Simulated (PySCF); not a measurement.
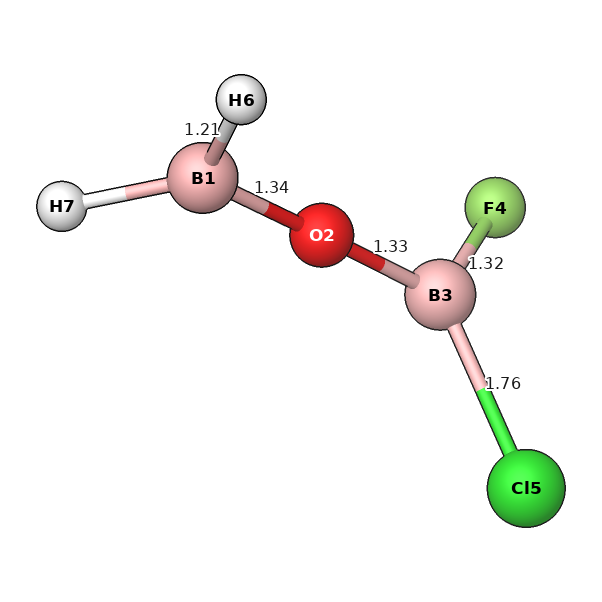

The numbers beside the sticks are distances in Å. Sticks don't show bond order. Computed geometry: PBE0-D3(BJ)/def2-SVP optimisation. No frequency run is at hand to confirm it as a minimum.

> Which of the marked bonds are single, double, triple or aromatic?

B1–O2 single; B1–H6 single; O2–B3 single; B3–F4 single; B3–Cl5 single.

> Give the structure as SMILES.

BOB(F)Cl

Cost: the PBE0-D3(BJ)/def2-SVP geometry optimisation behind this (7 atoms in its input) took 16 s of wall time on one thread (processor not recorded).
